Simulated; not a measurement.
**Molecular dynamics of LiW16 (part 1 of 4)**

- system: LiW16 (defect cell, 17 atoms in the cell)
- method: DFT PBE, scalar-relativistic, plane waves, PAW, no spin polarisation

It belongs to a series of runs on one base structure; here: dynamics from the start.

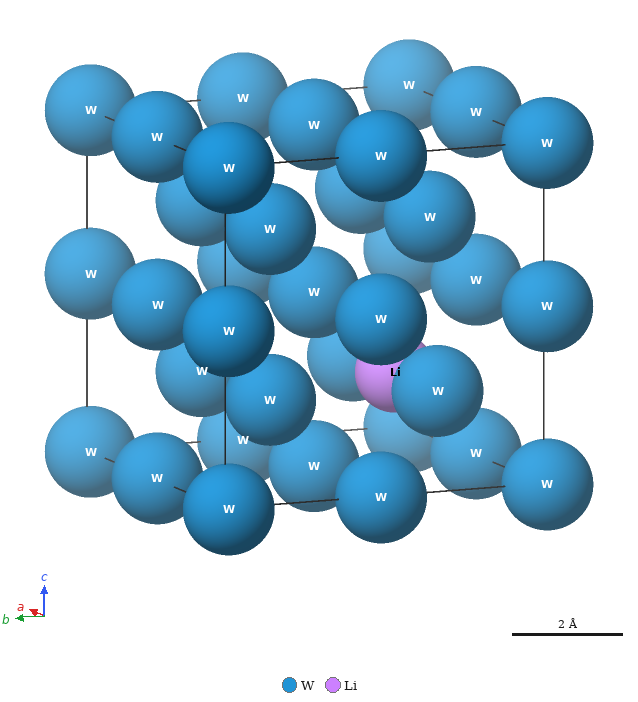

Fig. 1: The input geometry (spheres-only view of the cell of the calculation, seen at an oblique angle). An atom can appear more than once, as a periodic image.

### Input file
```yaml
accuracy: low
crystal:
  lattice:
    - [6.32, 0.0, 0.0]
    - [0.0, 6.32, 0.0]
    - [0.0, 0.0, 6.32]
  atoms:
    - { symbol: W, position: [-0.00138377, -0.01086329, -0.00381082] }
    - { symbol: W, position: [0.49873879, -0.00397604, 0.00320445] }
    - { symbol: W, position: [-0.00139515, 0.51100781, -0.00372101] }
    - { symbol: W, position: [-0.00127152, -0.01063004, 0.51781642] }
    - { symbol: W, position: [0.19244193, 0.25002328, 0.25644485] }
    - { symbol: W, position: [0.49868333, 0.5042539, 0.00315362] }
    - { symbol: W, position: [0.49873436, -0.00458078, 0.51199104] }
    - { symbol: W, position: [0.80480934, 0.25007742, 0.25682592] }
    - { symbol: W, position: [-0.00125103, 0.5108336, 0.51782306] }
    - { symbol: W, position: [0.24995816, 0.75006153, 0.2572442] }
    - { symbol: W, position: [0.24986859, 0.25008113, 0.75703361] }
    - { symbol: W, position: [0.49875557, 0.50488188, 0.51210779] }
    - { symbol: W, position: [0.7473679, 0.75007366, 0.25727077] }
    - { symbol: W, position: [0.7474975, 0.25010058, 0.75702897] }
    - { symbol: W, position: [0.25031545, 0.75009371, 0.75726932] }
    - { symbol: W, position: [0.74714239, 0.75010593, 0.75731634] }
    - { symbol: Li, position: [0.49860355, 0.25029992, 0.25922336] }
basis:
  ecutwfc: 420.0
kpoints:
  mp_grid: { grid: [3, 3, 3] }
hamiltonian:
  xc: pbe
scf:
  occupations: { method: fermi_dirac, width: 0.1 }
  lower_state_search: "off"
md:
  timestep: 1
  n_steps: 300
  ensemble: nvt_nose_hoover
  temperature: 1200.0
  initial_velocities: maxwell_boltzmann
  seed: 728146
  nose_hoover: { tau: 50.0, chain_length: 3 }
```

Machine: 4 threads of AMD EPYC (Zen 5), 16 GiB of memory available, shared host.

Run as:
```bash
dft run input.yaml --threads 4 --pin off --max-ram 10240MiB --backend cpu --events-out ev --progress --plain --runs-dir out
```

### What the program printed
```
Warning: md: disabling space-group detection — thermal motion breaks the input geometry's symmetry, so no spatial operation reduces the k-mesh or symmetrises the density; time reversal is kept, so that k and −k are solved as one point where they differ and the mesh holds both, and exact exchange and, on two spinor components, a DFT+U term hold to it where the run has them: on two components no moment then forms, and a state that bears one, which a typed moment (crystal.atoms[].spin; refused beside efield: under a hybrid functional) reaches, can lie lower, under hf by electronvolts; crystal.symmetry.detect: false (a key that needs symmetry detection or time reversal refuses this as the deck is read) with time_reversal: false beside it drops time reversal too
Engine: dft, x86_64-unknown-linux-gnu
Pseudopotentials: kind: paw
Pseudopotential: W, paw, valence charge 14, recommended cutoff 420 eV (normal), W.paw
Pseudopotential: Li, paw, valence charge 3, recommended cutoff 420 eV (normal), Li.paw
Functional definition: PBE
  parameter kappa = 0.804
  parameter beta = 0.06672455060314922
  exchange = pbe_x(kappa = kappa, mu = beta*pi^2/3)
  correlation = pbe_c(beta = beta)
Crystal: 17 atoms, lattice volume = 252.436 Å³
Basis set: ecut = 420 eV, 4945 PW (Γ), exchange–correlation on 90×90×90 points (8 copies of the dense FFT grid, shifted against one another)
Bands: 137, of which v1, the nominal top of the filled ones, is band 114 counted from 1 (113 counted from 0)
Symmetry: 1 space group operations
k-points: 14 of 27 (time reversal used)
Non-local potential: W, projectors of the file, l = 0: 3, l = 1: 2, l = 2: 2, l = 3: 1
Non-local potential: Li, projectors of the file, l = 0: 3, l = 1: 2, l = 2: 1
PAW form: soft (Blöchl's): semilocal exchange-correlation on the pseudo side does not see the compensation charge
PAW one-centre angular grid: W, 590 points (default); XC on 64 Gauss nodes
PAW one-centre angular grid: Li, 110 points (default); XC on 64 Gauss nodes
Initial density: superposition of atomic densities (neutral atoms: chi_scale 0, normalization atom), corrected by the library's trained network
Initial wavefunctions: pseudopotential atomic-orbital guess
Functional: x = pbe(κ = 0.804, μ = 0.2195149727645171), c = pbe(β = 0.06672455060314922)
SCF iter   1: F=—  HF=-166354.688058 eV  |F-HF|=—  |Δ(HF+E_count)|=         —  Δρ=5.88e-3  dr2=9.64e-2  ethr=1.77e-3  ⟨swp⟩=5.3  Hψ=7059  notcnv=0
preconditioner: auto → Kerker (q_TF=auto, 2.680 Å⁻¹)  [metal: Δε(μ)=0.018 eV  Ē_g=5.261 eV  σ=0.100 eV  W_gap=0.04  n_scr=80 (ndim 8)  ℏωp=23.0 eV  f_vac=0.000  D(μ)=7.74/eV (n_scr^D=56)]
SCF iter   2: F=—  HF=-166354.671852 eV  |F-HF|=—  |Δ(HF+E_count)|=   1.62e-2  Δρ=3.40e-3  dr2=3.63e-2  ethr=4.25e-5  ⟨swp⟩=1.1  Hψ=2213  notcnv=0
SCF iter   3: F=—  HF=-166354.664040 eV  |F-HF|=—  |Δ(HF+E_count)|=   7.81e-3  Δρ=3.81e-4  dr2=5.22e-4  ethr=1.60e-5  ⟨swp⟩=2.0  Hψ=2535  notcnv=0
SCF iter   4: F=—  HF=-166354.663930 eV  |F-HF|=—  |Δ(HF+E_count)|=   1.10e-4  Δρ=7.84e-5  dr2=2.23e-5  ethr=2.30e-7  ⟨swp⟩=2.0  Hψ=3281  notcnv=0
SCF iter   5: F=—  HF=-166354.663905 eV  |F-HF|=—  |Δ(HF+E_count)|=   2.49e-5  Δρ=1.82e-5  dr2=6.60e-7  ethr=9.81e-9  ⟨swp⟩=2.0  Hψ=3331  notcnv=0
SCF iter   6: F=—  HF=-166354.663700 eV  |F-HF|=—  |Δ(HF+E_count)|=   2.06e-4  Δρ=2.86e-6  dr2=1.42e-8  ethr=7.49e-12  ⟨swp⟩=4.0  Hψ=8740  notcnv=0
SCF iter   7: F=-166354.663700 eV  HF=-166354.663700 eV  |F-HF|=5.82e-11  |Δ(HF+E_count)|=  6.11e-10  Δρ=3.90e-7  dr2=3.13e-10  ethr=6.25e-12  ⟨swp⟩=2.0  Hψ=5822  notcnv=0
SCF 1 converged in 7 iterations: F = -166354.663700 eV  dr2 = 3.13e-10
  greatest PAW one-centre occupation: 1.002 electrons in one spin orbital (limit 2), on the Li atom at site 16 (counted from 0), in its partial waves of l = 0
md step     0: t =     0.00 fs  T =  1200.0 K  F+E_penalty+E_count = -166354.66369955 eV  E_kin = 2.481792 eV  conserved = -166352.18190757 eV  (7 SCF iters)
Initial density: handed on by an earlier stage of this run
Initial wavefunctions: those handed on with the density
iter 1 solved again at ethr=3.96e-6 eV; its pass at ethr=3.10e-3 eV (dr2=8.99e-3 eV) is discarded
SCF iter   1: F=—  HF=-166354.660975 eV  |F-HF|=—  |Δ(HF+E_count)|=         —  Δρ=1.14e-3  dr2=9.12e-3  ethr=3.96e-6  ⟨swp⟩=1.1  Hψ=8079  notcnv=0
preconditioner: auto → Kerker (q_TF=auto, 2.680 Å⁻¹)  [metal: Δε(μ)=0.036 eV  Ē_g=5.268 eV  σ=0.100 eV  W_gap=0.09  n_scr=80 (ndim 8)  ℏωp=23.0 eV  f_vac=0.000  D(μ)=7.80/eV (n_scr^D=56)]
SCF iter   2: F=—  HF=-166354.660241 eV  |F-HF|=—  |Δ(HF+E_count)|=   7.33e-4  Δρ=6.33e-4  dr2=2.93e-3  ethr=3.96e-6  ⟨swp⟩=1.0  Hψ=1918  notcnv=0
SCF iter   3: F=—  HF=-166354.659862 eV  |F-HF|=—  |Δ(HF+E_count)|=   3.79e-4  Δρ=8.17e-5  dr2=4.80e-5  ethr=1.29e-6  ⟨swp⟩=2.0  Hψ=2319  notcnv=0
SCF iter   4: F=—  HF=-166354.659840 eV  |F-HF|=—  |Δ(HF+E_count)|=   2.19e-5  Δρ=1.92e-5  dr2=9.97e-7  ethr=2.12e-8  ⟨swp⟩=2.0  Hψ=2604  notcnv=0
SCF iter   5: F=—  HF=-166354.659630 eV  |F-HF|=—  |Δ(HF+E_count)|=   2.11e-4  Δρ=3.27e-6  dr2=4.89e-8  ethr=4.39e-10  ⟨swp⟩=2.1  Hψ=2664  notcnv=0
SCF iter   6: F=-166354.659630 eV  HF=-166354.659630 eV  |F-HF|=4.66e-10  |Δ(HF+E_count)|=   7.83e-9  Δρ=5.80e-7  dr2=9.43e-10  ethr=7.49e-12  ⟨swp⟩=4.1  Hψ=5902  notcnv=0
SCF 2 converged in 6 iterations: F = -166354.659630 eV  dr2 = 9.43e-10
md step     1: t =     1.00 fs  T =  1198.0 K  F+E_penalty+E_count = -166354.65962953 eV  E_kin = 2.477737 eV  conserved = -166352.18189289 eV  (6 SCF iters)
[... from here on the SCF iterations and repeated set-up lines of each step are left out, up to the last step ...]
SCF 3 converged in 6 iterations: F = -166354.648114 eV  dr2 = 9.07e-10
md step     2: t =     2.00 fs  T =  1192.5 K  F+E_penalty+E_count = -166354.64811367 eV  E_kin = 2.466258 eV  conserved = -166352.18186051 eV  (6 SCF iters)
md step     3: t =     3.00 fs  T =  1183.6 K  F+E_penalty+E_count = -166354.62965408 eV  E_kin = 2.447862 eV  conserved = -166352.18181390 eV  (6 SCF iters)
md step     4: t =     4.00 fs  T =  1171.7 K  F+E_penalty+E_count = -166354.60497872 eV  E_kin = 2.423287 eV  conserved = -166352.18175818 eV  (6 SCF iters)
md step     5: t =     5.00 fs  T =  1157.3 K  F+E_penalty+E_count = -166354.57496051 eV  E_kin = 2.393418 eV  conserved = -166352.18169935 eV  (3 SCF iters)
md step     6: t =     6.00 fs  T =  1140.7 K  F+E_penalty+E_count = -166354.54052447 eV  E_kin = 2.359195 eV  conserved = -166352.18164326 eV  (2 SCF iters)
md step     7: t =     7.00 fs  T =  1122.5 K  F+E_penalty+E_count = -166354.50255576 eV  E_kin = 2.321522 eV  conserved = -166352.18159497 eV  (3 SCF iters)
md step     8: t =     8.00 fs  T =  1103.0 K  F+E_penalty+E_count = -166354.46182019 eV  E_kin = 2.281187 eV  conserved = -166352.18155807 eV  (3 SCF iters)
md step     9: t =     9.00 fs  T =  1082.5 K  F+E_penalty+E_count = -166354.41890696 eV  E_kin = 2.238803 eV  conserved = -166352.18153415 eV  (3 SCF iters)
md step    10: t =    10.00 fs  T =  1061.2 K  F+E_penalty+E_count = -166354.37419889 eV  E_kin = 2.194777 eV  conserved = -166352.18152305 eV  (6 SCF iters)
md step    11: t =    11.00 fs  T =  1039.2 K  F+E_penalty+E_count = -166354.32787184 eV  E_kin = 2.149311 eV  conserved = -166352.18152334 eV  (3 SCF iters)
md step    12: t =    12.00 fs  T =  1016.6 K  F+E_penalty+E_count = -166354.27992041 eV  E_kin = 2.102426 eV  conserved = -166352.18153205 eV  (3 SCF iters)
md step    13: t =    13.00 fs  T =   993.2 K  F+E_penalty+E_count = -166354.23020420 eV  E_kin = 2.054007 eV  conserved = -166352.18154549 eV  (2 SCF iters)
md step    14: t =    14.00 fs  T =   968.9 K  F+E_penalty+E_count = -166354.17850679 eV  E_kin = 2.003863 eV  conserved = -166352.18155970 eV  (3 SCF iters)
md step    15: t =    15.00 fs  T =   943.7 K  F+E_penalty+E_count = -166354.12459920 eV  E_kin = 1.951786 eV  conserved = -166352.18157110 eV  (2 SCF iters)
md step    16: t =    16.00 fs  T =   917.5 K  F+E_penalty+E_count = -166354.06829937 eV  E_kin = 1.897614 eV  conserved = -166352.18157649 eV  (3 SCF iters)
md step    17: t =    17.00 fs  T =   890.3 K  F+E_penalty+E_count = -166354.00952115 eV  E_kin = 1.841278 eV  conserved = -166352.18157360 eV  (2 SCF iters)
md step    18: t =    18.00 fs  T =   862.0 K  F+E_penalty+E_count = -166353.94830719 eV  E_kin = 1.782833 eV  conserved = -166352.18156146 eV  (3 SCF iters)
md step    19: t =    19.00 fs  T =   832.9 K  F+E_penalty+E_count = -166353.88484241 eV  E_kin = 1.722471 eV  conserved = -166352.18154075 eV  (2 SCF iters)
md step    20: t =    20.00 fs  T =   802.9 K  F+E_penalty+E_count = -166353.81944636 eV  E_kin = 1.660515 eV  conserved = -166352.18151312 eV  (6 SCF iters)
md step    21: t =    21.00 fs  T =   772.4 K  F+E_penalty+E_count = -166353.75254565 eV  E_kin = 1.597394 eV  conserved = -166352.18148096 eV  (3 SCF iters)
md step    22: t =    22.00 fs  T =   741.5 K  F+E_penalty+E_count = -166353.68462972 eV  E_kin = 1.533591 eV  conserved = -166352.18144825 eV  (3 SCF iters)
md step    23: t =    23.00 fs  T =   710.6 K  F+E_penalty+E_count = -166353.61619590 eV  E_kin = 1.469597 eV  conserved = -166352.18141866 eV  (3 SCF iters)
md step    24: t =    24.00 fs  T =   679.8 K  F+E_penalty+E_count = -166353.54769192 eV  E_kin = 1.405849 eV  conserved = -166352.18139564 eV  (2 SCF iters)
md step    25: t =    25.00 fs  T =   649.2 K  F+E_penalty+E_count = -166353.47946489 eV  E_kin = 1.342684 eV  conserved = -166352.18138118 eV  (3 SCF iters)
md step    26: t =    26.00 fs  T =   619.1 K  F+E_penalty+E_count = -166353.41172565 eV  E_kin = 1.280300 eV  conserved = -166352.18137564 eV  (2 SCF iters)
md step    27: t =    27.00 fs  T =   589.3 K  F+E_penalty+E_count = -166353.34453508 eV  E_kin = 1.218742 eV  conserved = -166352.18137864 eV  (3 SCF iters)
md step    28: t =    28.00 fs  T =   559.9 K  F+E_penalty+E_count = -166353.27781612 eV  E_kin = 1.157917 eV  conserved = -166352.18138797 eV  (2 SCF iters)
md step    29: t =    29.00 fs  T =   530.7 K  F+E_penalty+E_count = -166353.21139054 eV  E_kin = 1.097627 eV  conserved = -166352.18139999 eV  (3 SCF iters)
md step    30: t =    30.00 fs  T =   501.7 K  F+E_penalty+E_count = -166353.14503507 eV  E_kin = 1.037623 eV  conserved = -166352.18141036 eV  (6 SCF iters)
md step    31: t =    31.00 fs  T =   472.7 K  F+E_penalty+E_count = -166353.07854863 eV  E_kin = 0.977675 eV  conserved = -166352.18141481 eV  (3 SCF iters)
md step    32: t =    32.00 fs  T =   443.7 K  F+E_penalty+E_count = -166353.01182013 eV  E_kin = 0.917636 eV  conserved = -166352.18140965 eV  (2 SCF iters)
md step    33: t =    33.00 fs  T =   414.6 K  F+E_penalty+E_count = -166352.94488675 eV  E_kin = 0.857499 eV  conserved = -166352.18139223 eV  (3 SCF iters)
md step    34: t =    34.00 fs  T =   385.6 K  F+E_penalty+E_count = -166352.87797421 eV  E_kin = 0.797440 eV  conserved = -166352.18136189 eV  (2 SCF iters)
md step    35: t =    35.00 fs  T =   356.8 K  F+E_penalty+E_count = -166352.81151361 eV  E_kin = 0.737838 eV  conserved = -166352.18131953 eV  (3 SCF iters)
md step    36: t =    36.00 fs  T =   328.4 K  F+E_penalty+E_count = -166352.74613231 eV  E_kin = 0.679265 eV  conserved = -166352.18126715 eV  (3 SCF iters)
md step    37: t =    37.00 fs  T =   301.0 K  F+E_penalty+E_count = -166352.68262033 eV  E_kin = 0.622456 eV  conserved = -166352.18120829 eV  (3 SCF iters)
md step    38: t =    38.00 fs  T =   274.8 K  F+E_penalty+E_count = -166352.62187629 eV  E_kin = 0.568263 eV  conserved = -166352.18114741 eV  (2 SCF iters)
md step    39: t =    39.00 fs  T =   250.3 K  F+E_penalty+E_count = -166352.56483898 eV  E_kin = 0.517584 eV  conserved = -166352.18108951 eV  (3 SCF iters)
md step    40: t =    40.00 fs  T =   227.9 K  F+E_penalty+E_count = -166352.51241234 eV  E_kin = 0.471299 eV  conserved = -166352.18103927 eV  (6 SCF iters)
md step    41: t =    41.00 fs  T =   208.0 K  F+E_penalty+E_count = -166352.46539182 eV  E_kin = 0.430193 eV  conserved = -166352.18100067 eV  (3 SCF iters)
md step    42: t =    42.00 fs  T =   190.9 K  F+E_penalty+E_count = -166352.42440002 eV  E_kin = 0.394897 eV  conserved = -166352.18097674 eV  (2 SCF iters)
md step    43: t =    43.00 fs  T =   176.9 K  F+E_penalty+E_count = -166352.38983824 eV  E_kin = 0.365839 eV  conserved = -166352.18096895 eV  (3 SCF iters)
md step    44: t =    44.00 fs  T =   166.0 K  F+E_penalty+E_count = -166352.36185909 eV  E_kin = 0.343216 eV  conserved = -166352.18097727 eV  (2 SCF iters)
md step    45: t =    45.00 fs  T =   158.1 K  F+E_penalty+E_count = -166352.34036264 eV  E_kin = 0.326986 eV  conserved = -166352.18100027 eV  (3 SCF iters)
md step    46: t =    46.00 fs  T =   153.2 K  F+E_penalty+E_count = -166352.32501665 eV  E_kin = 0.316884 eV  conserved = -166352.18103506 eV  (2 SCF iters)
md step    47: t =    47.00 fs  T =   151.1 K  F+E_penalty+E_count = -166352.31529889 eV  E_kin = 0.312460 eV  conserved = -166352.18107761 eV  (3 SCF iters)
md step    48: t =    48.00 fs  T =   151.4 K  F+E_penalty+E_count = -166352.31055735 eV  E_kin = 0.313136 eV  conserved = -166352.18112300 eV  (2 SCF iters)
md step    49: t =    49.00 fs  T =   153.9 K  F+E_penalty+E_count = -166352.31008202 eV  E_kin = 0.318270 eV  conserved = -166352.18116644 eV  (2 SCF iters)
md step    50: t =    50.00 fs  T =   158.2 K  F+E_penalty+E_count = -166352.31318105 eV  E_kin = 0.327228 eV  conserved = -166352.18120360 eV  (6 SCF iters)
md step    51: t =    51.00 fs  T =   164.1 K  F+E_penalty+E_count = -166352.31925309 eV  E_kin = 0.339456 eV  conserved = -166352.18123070 eV  (3 SCF iters)
md step    52: t =    52.00 fs  T =   171.4 K  F+E_penalty+E_count = -166352.32784755 eV  E_kin = 0.354541 eV  conserved = -166352.18124529 eV  (3 SCF iters)
md step    53: t =    53.00 fs  T =   180.0 K  F+E_penalty+E_count = -166352.33870461 eV  E_kin = 0.372246 eV  conserved = -166352.18124677 eV  (2 SCF iters)
md step    54: t =    54.00 fs  T =   189.8 K  F+E_penalty+E_count = -166352.35176905 eV  E_kin = 0.392536 eV  conserved = -166352.18123631 eV  (3 SCF iters)
md step    55: t =    55.00 fs  T =   200.9 K  F+E_penalty+E_count = -166352.36717388 eV  E_kin = 0.415554 eV  conserved = -166352.18121703 eV  (3 SCF iters)
md step    56: t =    56.00 fs  T =   213.5 K  F+E_penalty+E_count = -166352.38519449 eV  E_kin = 0.441585 eV  conserved = -166352.18119333 eV  (3 SCF iters)
md step    57: t =    57.00 fs  T =   227.7 K  F+E_penalty+E_count = -166352.40617738 eV  E_kin = 0.470985 eV  conserved = -166352.18117050 eV  (2 SCF iters)
md step    58: t =    58.00 fs  T =   243.7 K  F+E_penalty+E_count = -166352.43045339 eV  E_kin = 0.504096 eV  conserved = -166352.18115448 eV  (3 SCF iters)
md step    59: t =    59.00 fs  T =   261.7 K  F+E_penalty+E_count = -166352.45824835 eV  E_kin = 0.541153 eV  conserved = -166352.18115036 eV  (2 SCF iters)
md step    60: t =    60.00 fs  T =   281.5 K  F+E_penalty+E_count = -166352.48960691 eV  E_kin = 0.582211 eV  conserved = -166352.18116085 eV  (6 SCF iters)
md step    61: t =    61.00 fs  T =   303.2 K  F+E_penalty+E_count = -166352.52434337 eV  E_kin = 0.627092 eV  conserved = -166352.18118619 eV  (3 SCF iters)
md step    62: t =    62.00 fs  T =   326.6 K  F+E_penalty+E_count = -166352.56202956 eV  E_kin = 0.675367 eV  conserved = -166352.18122455 eV  (3 SCF iters)
md step    63: t =    63.00 fs  T =   351.2 K  F+E_penalty+E_count = -166352.60202369 eV  E_kin = 0.726386 eV  conserved = -166352.18127178 eV  (2 SCF iters)
md step    64: t =    64.00 fs  T =   376.8 K  F+E_penalty+E_count = -166352.64353648 eV  E_kin = 0.779344 eV  conserved = -166352.18132175 eV  (3 SCF iters)
md step    65: t =    65.00 fs  T =   403.0 K  F+E_penalty+E_count = -166352.68572419 eV  E_kin = 0.833370 eV  conserved = -166352.18136793 eV  (2 SCF iters)
md step    66: t =    66.00 fs  T =   429.2 K  F+E_penalty+E_count = -166352.72779340 eV  E_kin = 0.887638 eV  conserved = -166352.18140390 eV  (3 SCF iters)
md step    67: t =    67.00 fs  T =   455.2 K  F+E_penalty+E_count = -166352.76910120 eV  E_kin = 0.941466 eV  conserved = -166352.18142492 eV  (2 SCF iters)
md step    68: t =    68.00 fs  T =   480.8 K  F+E_penalty+E_count = -166352.80923524 eV  E_kin = 0.994404 eV  conserved = -166352.18142842 eV  (3 SCF iters)
md step    69: t =    69.00 fs  T =   505.9 K  F+E_penalty+E_count = -166352.84806236 eV  E_kin = 1.046282 eV  conserved = -166352.18141341 eV  (3 SCF iters)
md step    70: t =    70.00 fs  T =   530.5 K  F+E_penalty+E_count = -166352.88573859 eV  E_kin = 1.097228 eV  conserved = -166352.18138198 eV  (6 SCF iters)
md step    71: t =    71.00 fs  T =   554.9 K  F+E_penalty+E_count = -166352.92267982 eV  E_kin = 1.147634 eV  conserved = -166352.18133846 eV  (3 SCF iters)
md step    72: t =    72.00 fs  T =   579.3 K  F+E_penalty+E_count = -166352.95949644 eV  E_kin = 1.198103 eV  conserved = -166352.18128920 eV  (3 SCF iters)
md step    73: t =    73.00 fs  T =   604.1 K  F+E_penalty+E_count = -166352.99690038 eV  E_kin = 1.249345 eV  conserved = -166352.18124110 eV  (3 SCF iters)
md step    74: t =    74.00 fs  T =   629.6 K  F+E_penalty+E_count = -166353.03559561 eV  E_kin = 1.302076 eV  conserved = -166352.18120115 eV  (2 SCF iters)
md step    75: t =    75.00 fs  T =   656.1 K  F+E_penalty+E_count = -166353.07616604 eV  E_kin = 1.356901 eV  conserved = -166352.18117560 eV  (3 SCF iters)
```

Cost: the PBE dynamics run behind this (17 atoms in its input) took 9.9 min on 4 threads of AMD EPYC 9R05 (Zen 5). The machine was shared, so the time is rough. The program was a development build.
